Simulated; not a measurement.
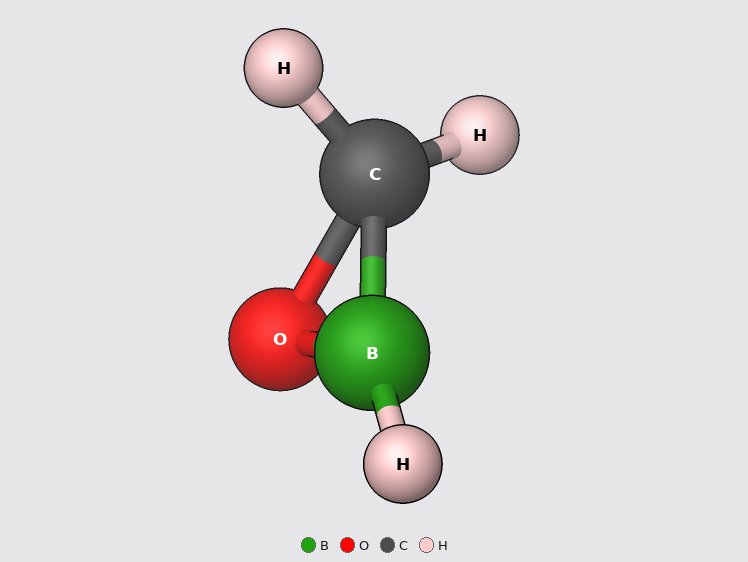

A ball-and-stick model of a molecule. Every bond is drawn as one stick, whatever its order.

The computed structure is the end point of a PBE0-D4/def2-TZVP optimisation.

Describe the molecule.

The molecule is CH3BO. The point group is Cs.

The parts below concern this one geometry. Atoms keep their numbers from picture to picture.

**Electronic properties**

Method: RKS PBE0-D4/def2-TZVPP.

Question: Give the HOMO energy (Kohn–Sham orbital) at this level.

Answer: −8.29 eV.

Question: Give the LUMO energy (Kohn–Sham orbital) at this level.

Answer: −0.42 eV.

**Vibrations**

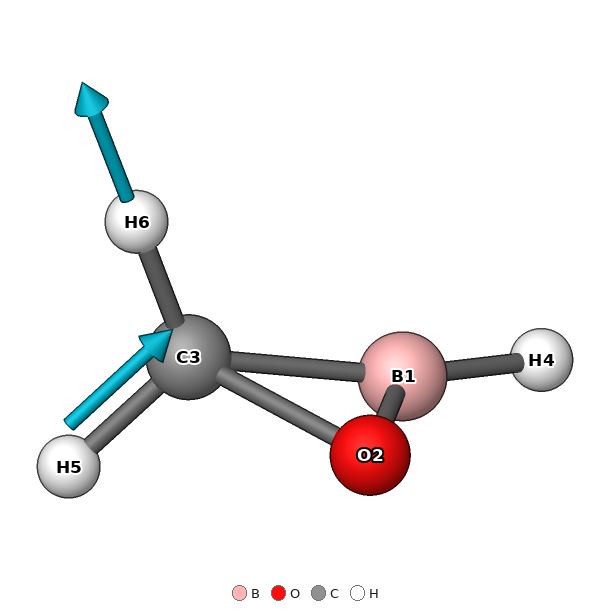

The arrows show one normal mode. Harmonic vibrations computed with RKS PBE0-D4/def2-TZVP at a stationary point of the same level.

Question: What kind of motion is it?

Answer: Mostly out-of-phase stretching of 2 C–H bonds.

Question: Estimate its harmonic wavenumber.

Answer: 3203 cm⁻¹; it is mode 12 of 12 counted from the lowest.

**Charges**

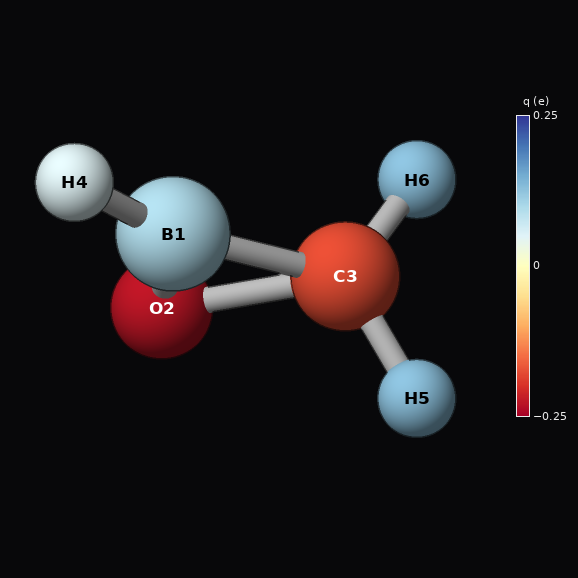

Atoms are coloured by their Mulliken charges. Properties computed with RKS PBE0-D4/def2-TZVP.

List the Mulliken charges.

| atom | value (e) |
| --- | --- |
| B1 | 0.09 |
| O2 | −0.23 |
| C3 | −0.17 |
| H4 | 0.05 |
| H5 | 0.13 |
| H6 | 0.13 |

Mulliken values depend strongly on the basis set and can even reverse the polarity of a bond.

Wall times with 6 atoms in the input: PBE0-D4/def2-TZVPP, 0.75 s; PBE0-D4/def2-TZVP relaxation, 3.8 s; PBE0-D4/def2-TZVP vibrational analysis, 30 s. They ran on 4 threads of Arm Neoverse V1. Launch command: `dft run in.yaml --threads 4 --pin off --events-out ev --progress --plain --max-ram 9574MiB`. This isn't a like-for-like benchmark. The hosts were shared, and the program was a development build.
